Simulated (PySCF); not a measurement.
# [NO2]+ (SMILES O=[N+]=O) at 6 levels

Aim: a comparison of 6 runs (CAM-B3LYP/def2-TZVPPD, M06-2X/def2-TZVPPD, M06-L/def2-TZVPPD, TPSS/def2-TZVPPD, r2SCAN/def2-TZVPPD, wB97M-V/def2-TZVPPD) of [NO2]+. Input form: a Python script.

Program for the calculation: PySCF 2.14.0.

1 further run of the same task is left out (set aside as unsound or not needed). Runs told in other sessions of the task aren't counted.

**1. Starting point**

[NO2]+ has 3 atoms, charge +1, and is taken as a singlet. As SMILES, `O=[N+]=O`. The coordinates come from a GFN2-xTB relaxation.

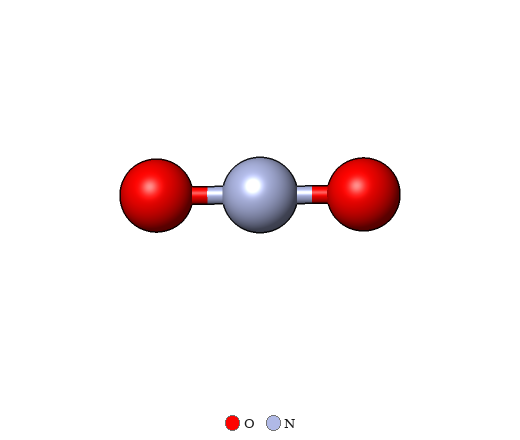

Viewed from a chosen angle; oxygen red, nitrogen light blue.

**2. The energy at CAM-B3LYP/def2-TZVPPD (run 1)**

Input file calc.py:

```python
from pyscf import gto, dft

mol = gto.Mole()
mol.atom = [
    ('O', (-0.563200, 0.911190, -0.206000)),
    ('N', (-0.000010, -0.000010, -0.000000)),
    ('O', (0.563210, -0.911180, 0.206000)),
]
mol.verbose = 3
mol.charge = 1
mol.max_memory = 1860
mol.basis = 'def2-tzvppd'
mol.spin = 0
mol.build()

mf = dft.RKS(mol)
mf.xc = 'cam-b3lyp'
mf.conv_tol = 1e-10
mf.grids.level = 5
mf.kernel()
if not mf.converged:
    mf = mf.newton().run(mf.mo_coeff, mf.mo_occ)

energy = mf.e_tot
print('E = %.10f Eh' % energy)
```

Launch:

```sh
$ OMP_NUM_THREADS=1 python calc.py
```

Output:

```text
converged SCF energy = -204.73607362198
E = -204.7360736220 Eh
```

Run time: 20 s. Hardware: 1 thread of Arm Neoverse V2, shared host; peak memory 0.61 GiB.

**3. The energy at M06-2X/def2-TZVPPD (run 2)**

Input file calc.py:

```python
from pyscf import gto, dft

system = gto.Mole()
system.atom = '''
O     -1.064294     1.721900    -0.389284
N     -0.000019    -0.000019     0.000000
O      1.064313    -1.721881     0.389284
'''
system.max_memory = 1860
system.charge = 1
system.unit = 'bohr'
system.verbose = 3
system.basis = 'def2-tzvppd'
system.build()

ks = dft.RKS(system, xc='m06-2x')
ks.grids.level = 5
ks.conv_tol = 1e-10
ks.kernel()
if not ks.converged:
    ks = ks.newton().run(ks.mo_coeff, ks.mo_occ)

energy = ks.e_tot
print(f'total energy: {energy:.8f} hartree')
```

Launch:

```sh
$ OMP_NUM_THREADS=1 python calc.py
```

Output:

```text
converged SCF energy = -204.722160888128
total energy: -204.72216089 hartree
```

It took 25 s on 1 thread of Arm Neoverse V2, shared host; peak memory 0.66 GiB.

Run 3 isn't shown in full; the table further down has it.

**4. A single-point energy at TPSS/def2-TZVPPD (run 4)**

Input file run.py:

```python
from pyscf import gto, dft

mol = gto.M(
    atom='O -0.563200 0.911190 -0.206000; N -0.000010 -0.000010 -0.000000; O 0.563210 -0.911180 0.206000',
    charge=1,
    basis='def2-tzvppd',
    verbose=3,
    max_memory=1860,
)

ks = dft.RKS(mol, xc='tpss')
ks.conv_tol = 1e-10
ks.grids.level = 5
ks.kernel()
if not ks.converged:
    ks = ks.newton().run(ks.mo_coeff, ks.mo_occ)

e_tot = ks.e_tot
print(f'total energy: {e_tot:.8f} hartree')
```

Launch:

```sh
$ OMP_NUM_THREADS=1 python run.py
```

Output:

```text
converged SCF energy = -204.851960782858
total energy: -204.85196078 hartree
```

It took 25 s on 1 thread of Arm Neoverse V2, shared host; peak memory 0.66 GiB.

Run 5 isn't shown in full; the table further down has it.

**5. A single-point energy at wB97M-V/def2-TZVPPD (run 6)**

Input file input.py:

```python
# nitryl ion
from pyscf import gto, dft

mol = gto.Mole()
mol.atom = '''
O     -1.064294     1.721900    -0.389284
N     -0.000019    -0.000019     0.000000
O      1.064313    -1.721881     0.389284
'''
mol.unit = 'bohr'
mol.spin = 0
mol.max_memory = 1860
mol.basis = 'def2-tzvppd'
mol.verbose = 3
mol.charge = 1
mol.build()

myscf = dft.RKS(mol, xc='wb97m-v')
myscf.nlcgrids.level = 1
myscf.conv_tol = 1e-10
myscf.grids.level = 5
myscf.kernel()
if not myscf.converged:
    myscf = myscf.newton().run(myscf.mo_coeff, myscf.mo_occ)

energy = myscf.e_tot
print(f'total energy: {energy:.8f} hartree')
```

Launch:

```sh
$ OMP_NUM_THREADS=1 python input.py
```

Output:

```text
converged SCF energy = -204.76037364737
total energy: -204.76037365 hartree
```

It took 42 s on 1 thread of Arm Neoverse V2, shared host; peak memory 0.67 GiB.

**6. The series**

```
run                  level  nlc grid  energy (Eh)  HOMO energy (eV)  LUMO energy (eV)  HOMO–LUMO gap (eV)  wall time
  1  CAM-B3LYP/def2-TZVPPD         –  -204.736074            -22.66             -9.19               13.47       20 s
  2     M06-2X/def2-TZVPPD         –  -204.722161            -22.76             -9.06               13.71       25 s
  3      M06-L/def2-TZVPPD         –  -204.811438            -19.81            -11.15                8.66       24 s
  4       TPSS/def2-TZVPPD         –  -204.851961            -19.66            -11.47                8.18       25 s
  5     r2SCAN/def2-TZVPPD         –  -204.724490            -19.98            -11.40                8.58       24 s
  6    wB97M-V/def2-TZVPPD         1  -204.760374            -23.49             -7.82               15.67       42 s
```

**7. What came out**

| quantity | value |
| --- | --- |
| run 6: total energy | -204.76037 Eh |
| run 6: HOMO energy | -23.49 eV |
| run 6: LUMO energy | -7.82 eV |
| run 6: HOMO–LUMO gap | 15.67 eV |

The HOMO–LUMO gap runs from 8.18 eV (TPSS/def2-TZVPPD) to 15.67 eV (wB97M-V/def2-TZVPPD). Totals of different functionals can't be ranked against each other. All runs together took 2.7 min, the longest 42 s.
